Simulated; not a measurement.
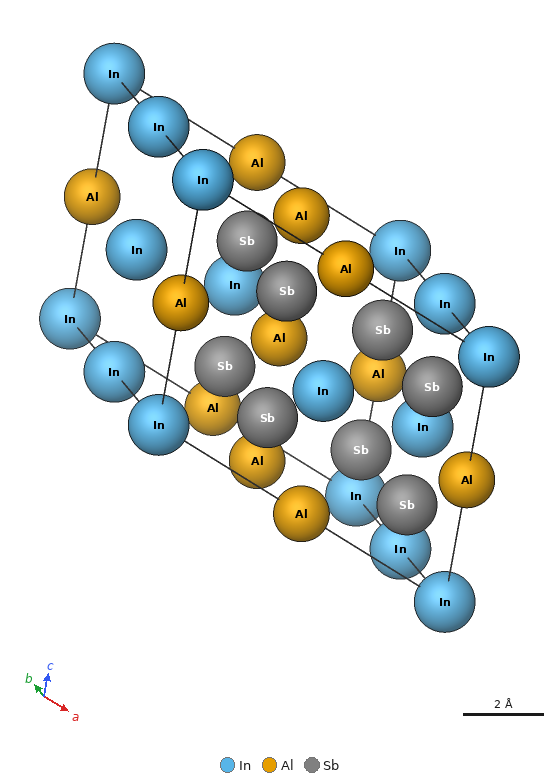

Fig. 1: The structure as given in the input (spheres-only view of the cell of the calculation, seen slightly off an axis). An atom can appear more than once, as a periodic image.

# Density-of-states calculation of AlInSb$_{2}$

The run: density-of-states calculation of AlInSb$_{2}$ (16 atoms in the cell). Method and program: DFT PBE, scalar-relativistic, plane waves, PAW, no spin polarisation.

The structure was made by swapping elements on the sites of another compound; it need not be a known phase. It belongs to a series of runs on one base structure; here: Al and In exchanged on 2 pairs of sites drawn at random in a supercell of the crystal, relaxed.

## Log
```
scf.n_extra_bands = 8 over 92 filled bands (N_el = 184.0): the run solves 100 bands
Engine: dft, x86_64-unknown-linux-gnu
Pseudopotentials: kind: paw
Pseudopotential: In, paw, valence charge 13, recommended cutoff 420 eV (normal), In.paw
Pseudopotential: Al, paw, valence charge 3, recommended cutoff 420 eV (normal), Al.paw
Pseudopotential: Sb, paw, valence charge 15, recommended cutoff 420 eV (normal), Sb.paw
Functional definition: PBE
  parameter kappa = 0.804
  parameter beta = 0.06672455060314922
  exchange = pbe_x(kappa = kappa, mu = beta*pi^2/3)
  correlation = pbe_c(beta = beta)
Crystal: 16 atoms, lattice volume = 530.071 Å³
Basis set: ecut = 420 eV, 10417 PW (Γ), exchange–correlation on 128×128×128 points (8 copies of the dense FFT grid, shifted against one another)
Bands: 100, of which v1, the nominal top of the filled ones, is band 92 counted from 1 (91 counted from 0)
Symmetry: 1 space group operations
Space group: P1 (ITA 1), of the structure as read, at distance tolerance 8.1e-5 Å
k-points: 63 of 125 (time reversal used)
Non-local potential: In, projectors of the file, l = 0: 2, l = 1: 2, l = 2: 2, l = 3: 2
Non-local potential: Al, projectors of the file, l = 0: 2, l = 1: 2, l = 2: 1
Non-local potential: Sb, projectors of the file, l = 0: 2, l = 1: 2, l = 2: 2, l = 3: 2
PAW form: soft (Blöchl's): semilocal exchange-correlation on the pseudo side does not see the compensation charge
PAW one-centre angular grid: In, 590 points (default); XC on 64 Gauss nodes
PAW one-centre angular grid: Al, 110 points (default); XC on 64 Gauss nodes
PAW one-centre angular grid: Sb, 590 points (default); XC on 64 Gauss nodes
Initial density: superposition of atomic densities (neutral atoms: chi_scale 0, normalization atom), corrected by the library's trained network
Initial wavefunctions: pseudopotential atomic-orbital guess
Functional: x = pbe(κ = 0.804, μ = 0.2195149727645171), c = pbe(β = 0.06672455060314922)
SCF iter   1: F=—  HF=-76419.492173 eV  |F-HF|=—  |Δ(HF+E_count)|=         —  Δρ=1.83e-3  dr2=5.43e-2  ethr=1.77e-3  ⟨swp⟩=6.1  Hψ=25144  notcnv=0
preconditioner: auto → Resta (q_TF=auto, 2.287 Å⁻¹)  ε∞=3.6  [insulator: Δε(μ)=0.261 eV  Ē_g=10.156 eV  σ=0.100 eV  W_gap=0.93  n_scr=112 (ndim 8)  ℏωp=16.4 eV  f_vac=0.068  D(μ)=0.04/eV (n_scr^D=0)  ε∞_Penn≈3.6]
SCF iter   2: F=—  HF=-76419.472411 eV  |F-HF|=—  |Δ(HF+E_count)|=   1.98e-2  Δρ=1.01e-3  dr2=1.40e-2  ethr=2.95e-5  ⟨swp⟩=2.0  Hψ=11104  notcnv=0  defer=7
SCF iter   3: F=—  HF=-76419.470804 eV  |F-HF|=—  |Δ(HF+E_count)|=   1.61e-3  Δρ=3.85e-4  dr2=1.15e-3  ethr=7.60e-6  ⟨swp⟩=2.0  Hψ=8185  notcnv=0  defer=7
SCF iter   4: F=—  HF=-76419.470958 eV  |F-HF|=—  |Δ(HF+E_count)|=   1.54e-4  Δρ=1.47e-4  dr2=2.06e-4  ethr=6.26e-7  ⟨swp⟩=2.0  Hψ=9416  notcnv=0  defer=7
SCF iter   5: F=—  HF=-76419.471188 eV  |F-HF|=—  |Δ(HF+E_count)|=   2.30e-4  Δρ=5.47e-5  dr2=1.77e-5  ethr=1.12e-7  ⟨swp⟩=3.0  Hψ=11672  notcnv=0  defer=7
SCF iter   6: F=—  HF=-76419.470993 eV  |F-HF|=—  |Δ(HF+E_count)|=   1.95e-4  Δρ=1.58e-5  dr2=2.37e-6  ethr=9.60e-9  ⟨swp⟩=2.0  Hψ=11363  notcnv=0  defer=7
SCF iter   7: F=—  HF=-76419.470996 eV  |F-HF|=—  |Δ(HF+E_count)|=   3.03e-6  Δρ=4.12e-6  dr2=1.24e-7  ethr=1.29e-9  ⟨swp⟩=2.0  Hψ=10081  notcnv=0  defer=7
SCF iter   8: F=-76419.470996 eV  HF=-76419.470996 eV  |F-HF|=1.15e-8  |Δ(HF+E_count)|=   3.99e-7  Δρ=1.16e-6  dr2=1.06e-8  ethr=5.43e-11  ⟨swp⟩=15.1  Hψ=45418  notcnv=0
SCF 1 converged in 8 iterations: F = -76419.470996 eV  dr2 = 1.06e-8
  greatest PAW one-centre occupation: 0.995 electrons in one spin orbital (limit 2), on the Sb atom at site 9 (counted from 0), in its partial waves of l = 2
SCF converged after 8 iterations
Free energy (F): -76419.470996 eV
Harris-Foulkes:  -76419.470996 eV  (|F-HF|=1.15e-8)
Internal energy: -76419.470773 eV  (E = F + TS)
E sigma→0 (E₀):  -76419.470885 eV
Entropy (-TS):   -0.000223 eV (-0.014 meV/atom)
Fermi energy:    6.425022 eV
--- Per-component energies (eV) ---
  E_band       = -1964.326241
  E_kinetic    = 2712.128017
  E_local      = -21549.985150  (includes V_loc(G=0)·N_el)
  E_nonlocal   = 4414.687852
  E_hartree    = 9468.825394
  E_xc         = -2120.308470
  E_vxc        = -1273.639435  (∫ρ·V_xc dr)
  E_paw        = -55103.212733  (= ΣΔE_a)
  E_vpaw       = -5205.162927  (= ΣTr[D̂ρ^β])
  E_aug_tail   = 0.000082  (compensation charges beyond the density's cutoff)
  E_ewald      = -14241.605765
  E_smearing   = -0.000223  (= −TS)
  E_closure    = -0.000000  (closes the sum)
  Σ components = -76419.470996   (vs F -76419.470996, Δ=0.00e0)
--- Forces (eV/Å), atoms counted from 1 ---
  atom   1  In    -0.00043015    -0.00003969    -0.00264589
  atom   2  In     0.00076745     0.00051235    -0.00194116
  atom   3  Al     0.00042635     0.00069857     0.00043828
  atom   4  Al    -0.00012729    -0.00050229     0.00048096
  atom   5  Al    -0.00051604     0.00053479    -0.00139597
  atom   6  In    -0.00376326    -0.00047169     0.00035829
  atom   7  In     0.00268214    -0.00081566    -0.00010766
  atom   8  Al     0.00060541     0.00000848    -0.00115607
  atom   9  Sb     0.00275749    -0.00021563    -0.00122549
  atom  10  Sb    -0.00282585     0.00028014    -0.00121062
  atom  11  Sb    -0.00379776    -0.00000827     0.00070353
  atom  12  Sb     0.00400086     0.00012124     0.00045615
  atom  13  Sb    -0.00258238     0.00382243     0.00192560
  atom  14  Sb    -0.00213899    -0.00371126     0.00169775
  atom  15  Sb     0.00241336    -0.00425173     0.00179733
  atom  16  Sb     0.00252849     0.00403872     0.00182688
  max |Σ_I F_I| component: 1.92e-6 eV/Å
--- Stress (GPa, compression-positive) ---
        0.021231      -0.000492       0.000515
       -0.000492       0.014359      -0.000335
        0.000515      -0.000335       0.013729
  P = ⅓ Tr σ = 0.0164 GPa (0.164 kbar)
--- Band table (eV; the first three rows and the last of 63) ---
  k-point 0: bands = ["-22.1588", "-22.1581", "-22.1491", "-22.1486", "-22.1481", "-22.1476", "-22.1361", "-22.1350", "-22.1348", "-22.1346", "-22.0911", "-22.0899", "-22.0899", "-22.0888", "-22.0852", "-22.0847", "-22.0847", "-22.0842", "-22.0767", "-22.0755", "-22.0753", "-22.0739", "-22.0675", "-22.0670", "-22.0666", "-22.0664", "-22.0661", "-22.0660", "-22.0656", "-22.0654", "-22.0152", "-22.0148", "-22.0142", "-22.0139", "-22.0039", "-22.0034", "-21.9944", "-21.9939", "-21.9937", "-21.9933", "-8.1491", "-8.1377", "-8.1281", "-8.1166", "-8.1158", "-8.1048", "-8.0836", "-8.0780", "-8.0703", "-8.0685", "-8.0608", "-8.0597", "-8.0476", "-8.0434", "-8.0407", "-8.0328", "-8.0183", "-8.0129", "-8.0101", "-8.0009", "-4.1658", "-2.9497", "-2.9117", "-2.9087", "-2.8824", "-2.3678", "-2.3596", "-2.3506", "0.7069", "0.7219", "0.7594", "0.8403", "0.9744", "1.0020", "1.1052", "4.0828", "4.1030", "4.1465", "4.1493", "4.2057", "4.2244", "5.1439", "5.1887", "5.2288", "5.3095", "5.3890", "5.4660", "5.5124", "5.5454", "6.2082", "6.2731", "6.2843", "6.5470", "6.8690", "7.0080", "7.0085", "7.1962", "7.3176", "7.6520", "7.6625"]
  k-point 1: bands = ["-22.1588", "-22.1581", "-22.1491", "-22.1486", "-22.1481", "-22.1476", "-22.1361", "-22.1350", "-22.1347", "-22.1346", "-22.0911", "-22.0899", "-22.0899", "-22.0888", "-22.0852", "-22.0847", "-22.0847", "-22.0842", "-22.0767", "-22.0755", "-22.0753", "-22.0739", "-22.0675", "-22.0670", "-22.0666", "-22.0664", "-22.0661", "-22.0660", "-22.0656", "-22.0654", "-22.0152", "-22.0148", "-22.0142", "-22.0139", "-22.0040", "-22.0034", "-21.9944", "-21.9939", "-21.9937", "-21.9933", "-8.1474", "-8.1345", "-8.1260", "-8.1163", "-8.1141", "-8.1056", "-8.0861", "-8.0811", "-8.0700", "-8.0682", "-8.0620", "-8.0598", "-8.0467", "-8.0439", "-8.0399", "-8.0344", "-8.0189", "-8.0130", "-8.0103", "-8.0015", "-4.0518", "-2.9762", "-2.9368", "-2.9362", "-2.9050", "-2.6479", "-2.3585", "-2.3420", "0.7767", "0.7777", "1.0229", "1.0947", "1.1843", "1.2519", "1.3047", "3.8849", "3.8933", "3.9439", "3.9486", "4.2948", "4.2973", "4.5406", "4.5992", "4.6684", "4.8180", "4.9742", "5.2357", "5.3596", "5.3602", "5.4034", "5.9092", "5.9735", "7.4024", "7.5544", "7.6694", "7.6790", "7.8028", "7.8350", "7.9446", "8.1624"]
  k-point 2: bands = ["-22.1587", "-22.1580", "-22.1491", "-22.1486", "-22.1481", "-22.1476", "-22.1361", "-22.1350", "-22.1347", "-22.1346", "-22.0911", "-22.0899", "-22.0899", "-22.0888", "-22.0852", "-22.0847", "-22.0847", "-22.0842", "-22.0767", "-22.0755", "-22.0753", "-22.0739", "-22.0674", "-22.0670", "-22.0666", "-22.0664", "-22.0661", "-22.0660", "-22.0656", "-22.0654", "-22.0152", "-22.0148", "-22.0142", "-22.0139", "-22.0040", "-22.0034", "-21.9944", "-21.9939", "-21.9938", "-21.9933", "-8.1445", "-8.1274", "-8.1221", "-8.1157", "-8.1113", "-8.1089", "-8.0900", "-8.0858", "-8.0704", "-8.0673", "-8.0647", "-8.0599", "-8.0451", "-8.0448", "-8.0387", "-8.0371", "-8.0201", "-8.0132", "-8.0106", "-8.0025", "-3.7213", "-3.2197", "-3.0164", "-2.9756", "-2.9628", "-2.9411", "-2.3432", "-2.3276", "0.8601", "0.8655", "1.4154", "1.5322", "1.5797", "1.7108", "2.2325", "3.3868", "3.5435", "3.6387", "3.6647", "3.7147", "3.7810", "3.8234", "3.8316", "3.9206", "4.6388", "4.7011", "5.0979", "5.2738", "5.2771", "5.3148", "5.3179", "5.5622", "7.6707", "8.0703", "8.1717", "8.3383", "8.4082", "8.5702", "8.6530", "8.9619"]
  k-point 62: bands = ["-22.1587", "-22.1581", "-22.1491", "-22.1486", "-22.1481", "-22.1476", "-22.1359", "-22.1350", "-22.1348", "-22.1347", "-22.0906", "-22.0901", "-22.0897", "-22.0892", "-22.0850", "-22.0848", "-22.0846", "-22.0844", "-22.0764", "-22.0757", "-22.0750", "-22.0743", "-22.0673", "-22.0670", "-22.0666", "-22.0664", "-22.0661", "-22.0660", "-22.0656", "-22.0655", "-22.0151", "-22.0147", "-22.0143", "-22.0140", "-22.0039", "-22.0034", "-21.9944", "-21.9939", "-21.9937", "-21.9934", "-8.1457", "-8.1340", "-8.1258", "-8.1182", "-8.1119", "-8.1060", "-8.0860", "-8.0801", "-8.0702", "-8.0686", "-8.0632", "-8.0605", "-8.0464", "-8.0441", "-8.0393", "-8.0354", "-8.0185", "-8.0137", "-8.0096", "-8.0025", "-3.8598", "-3.2730", "-2.9446", "-2.9085", "-2.8792", "-2.7139", "-2.4153", "-2.4079", "0.8940", "0.9219", "1.0754", "1.2961", "1.4035", "1.6194", "1.9174", "3.4845", "3.5330", "3.7642", "3.8405", "4.0560", "4.0820", "4.1496", "4.2095", "4.2770", "4.4765", "4.7269", "4.9351", "5.0357", "5.1898", "5.4790", "5.6909", "5.7579", "7.7248", "7.7871", "8.1064", "8.1930", "8.2877", "8.3223", "8.4089", "8.5241"]
--- Löwdin populations: 16 sites ---
  site symbol       q [e]
     0     In     13.0358
     1     In     13.0358
     2     Al      2.9591
     3     Al      2.9591
     4     Al      2.9648
     5     In     13.0323
     6     In     13.0323
     7     Al      2.9648
     8     Sb     14.9461
     9     Sb     14.9461
    10     Sb     14.9666
    11     Sb     14.9666
    12     Sb     14.9561
    13     Sb     14.9561
    14     Sb     14.9561
    15     Sb     14.9561
  spilling = 0.001991 (of n_electrons = 184.000000)
```

## File populations.tsv
```
# site	symbol	l	j	q
# orbitals = lowdin
# n_electrons = 184.000000
# spilling = 0.001991
0	In	0_5S	-	1.184687
0	In	1_5P	-	1.864948
0	In	2_4D	-	9.986175
1	In	0_5S	-	1.184666
1	In	1_5P	-	1.864959
1	In	2_4D	-	9.986174
2	Al	0_3S	-	1.050509
2	Al	1_3P	-	1.908557
3	Al	0_3S	-	1.050507
3	Al	1_3P	-	1.908561
4	Al	0_3S	-	1.039451
4	Al	1_3P	-	1.925365
5	In	0_5S	-	1.192741
5	In	1_5P	-	1.852846
5	In	2_4D	-	9.986731
6	In	0_5S	-	1.192753
6	In	1_5P	-	1.852829
6	In	2_4D	-	9.986732
7	Al	0_3S	-	1.039429
7	Al	1_3P	-	1.925367
8	Sb	0_5S	-	1.470630
8	Sb	1_5P	-	3.482090
8	Sb	2_4D	-	9.993368
9	Sb	0_5S	-	1.470615
9	Sb	1_5P	-	3.482104
9	Sb	2_4D	-	9.993368
10	Sb	0_5S	-	1.479962
10	Sb	1_5P	-	3.493204
10	Sb	2_4D	-	9.993392
11	Sb	0_5S	-	1.479925
11	Sb	1_5P	-	3.493257
11	Sb	2_4D	-	9.993391
12	Sb	0_5S	-	1.474153
12	Sb	1_5P	-	3.488624
12	Sb	2_4D	-	9.993322
13	Sb	0_5S	-	1.474139
13	Sb	1_5P	-	3.488623
13	Sb	2_4D	-	9.993322
14	Sb	0_5S	-	1.474155
14	Sb	1_5P	-	3.488606
14	Sb	2_4D	-	9.993322
15	Sb	0_5S	-	1.474145
15	Sb	1_5P	-	3.488606
15	Sb	2_4D	-	9.993322
```

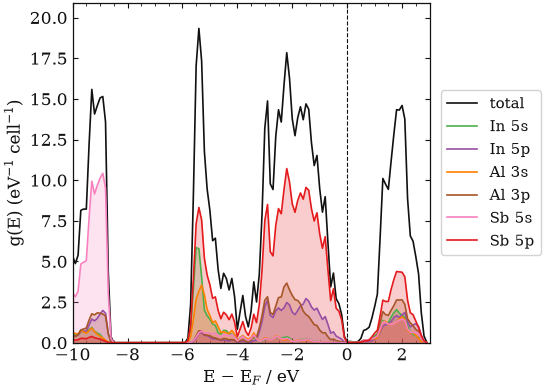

Fig. 2: Density of states (projected on Löwdin-orthogonalised atomic shells), with energies from the Fermi level.

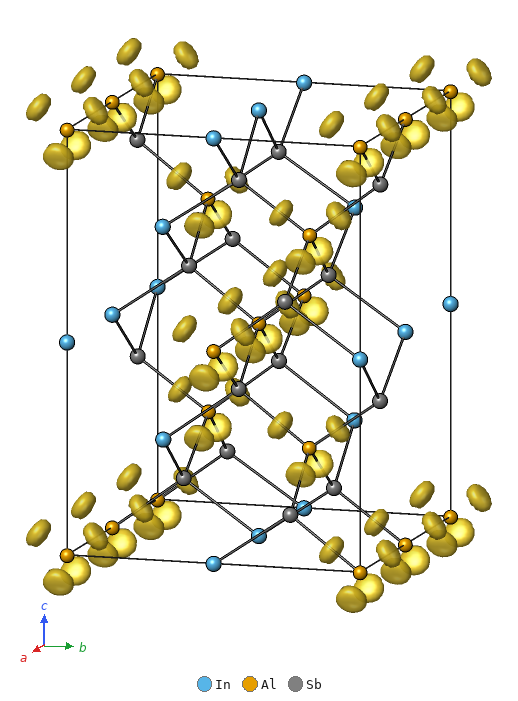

Fig. 3: Isosurface of the ELF at 0.85 (yellow), seen slightly off an axis. Only the valence region is drawn (cores and ρ < 0.01 e/Å³ removed). Sticks mark near contacts. The outline is the cell set on symmetry axes. Along the contacts the grid gives the following. Al–Sb (2.68 Å): the ELF peaks at about 0.90 between the atoms, which marks a covalent bond. In–Sb (2.82 Å): the ELF peaks at about 0.65 between the atoms. The fields are those of the smooth PAW valence density.

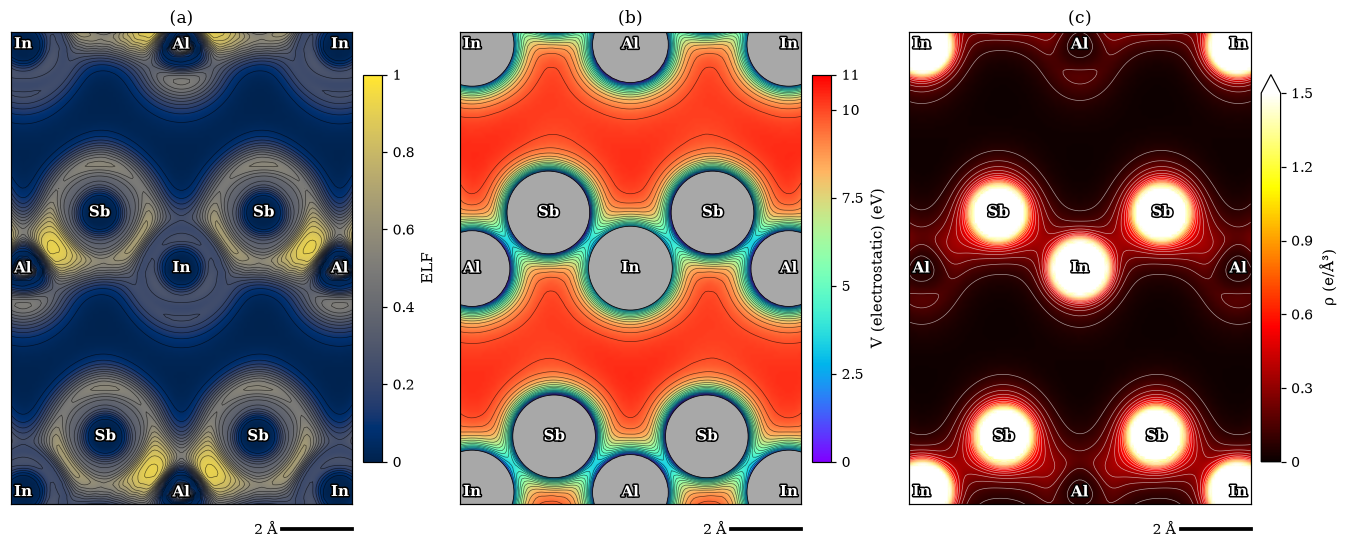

Fig. 4: (a) electron localisation function; (b) electrostatic potential energy of an electron; (c) valence pseudo-density on the (100) plane of the conventional cell. Grey discs, where drawn, cover atomic cores. The section cuts through In, Al and Sb sites. In–Sb (2.85 Å): ρ at the midpoint is about 0.34 e/Å³; the ELF peaks at about 0.65 between the atoms. In–Sb (2.85 Å): ρ is about 0.34 e/Å³ halfway; the ELF peaks at about 0.65 between the atoms. Away from the nuclei the density in this plane falls to 0.009 e/Å³ at its lowest. Outside the cores the potential energy rises away from the atoms and is highest about 2.7 Å from the nearest atoms; outside the discs it spans about 10 eV, and its zero is arbitrary.

This output came from the following input.

## The input
```yaml
crystal:
  lattice:
    - [-9.087173, -0.000109, 0.000109]
    - [0.00016, 9.08446, 7.3e-05]
    - [4.543591, -4.542232, -6.421142]
  atoms:
    - { symbol: In, position: [0.9995290901, 0.9989997761, 0.0003966331] }
    - { symbol: In, position: [0.9997712539, 0.4989659889, 0.0005193647] }
    - { symbol: Al, position: [0.4987477619, 0.9980771585, 0.9986371968] }
    - { symbol: Al, position: [0.4987484155, 0.4981305452, 0.9986439878] }
    - { symbol: Al, position: [0.9994965722, 0.9980693076, 0.498634351] }
    - { symbol: In, position: [0.9998043823, 0.4983710912, 0.4991092188] }
    - { symbol: In, position: [0.4979637639, 0.9984221637, 0.4990316936] }
    - { symbol: Al, position: [0.4979910154, 0.4981198504, 0.4986639621] }
    - { symbol: Sb, position: [0.8786157356, 0.1186220168, 0.7396765785] }
    - { symbol: Sb, position: [0.8599123537, 0.618643437, 0.7398367675] }
    - { symbol: Sb, position: [0.3697586438, 0.1275622994, 0.7575505472] }
    - { symbol: Sb, position: [0.3865558395, 0.6275237086, 0.757484503] }
    - { symbol: Sb, position: [0.8650201512, 0.1146328483, 0.2492646454] }
    - { symbol: Sb, position: [0.8650375103, 0.632145611, 0.2491692901] }
    - { symbol: Sb, position: [0.3829292447, 0.1321950735, 0.2491045366] }
    - { symbol: Sb, position: [0.3831341592, 0.6146851546, 0.2493041371] }
basis:
  ecutwfc: 420
kpoints:
  mp_grid: { grid: [5, 5, 5] }
hamiltonian:
  xc: pbe
scf:
  occupations: { method: gaussian, width: 0.1 }
  n_extra_bands: 8
output:
  forces: true
  stress: true
  eigenvalues: true
  populations: true
  dos:
    method: { smearing: { sigma: 0.1, scheme: gaussian } }
    projected: true
    de: 0.02
  write_density: true
  write_potential: true
  elf: true
  volumetric_format: npy
```

Run as:
```bash
dft run input.yaml --threads 4 --pin off --max-ram 9216MiB --backend cpu --events-out ev --progress --plain --runs-dir out
```

## Summary

| quantity | value |
| --- | --- |
| outcome | converged |
| space group (tolerance 0.01 Å) | Ima2 (46) |
| electrons treated | 184 |
| free energy | −76419.4710 eV |
| Fermi energy | 6.425 eV |
| gap on the k-point mesh | 0.26 eV |
| pressure | 0.02 GPa |
| largest force (length of the vector) | 0.005 eV/Å |
| hardware | 4 threads of AMD EPYC (Zen 5), 32 GiB of memory available, shared host |
| wall time | 49 s (CPU time 3.2 min) |
| peak memory | 2.9 GiB |
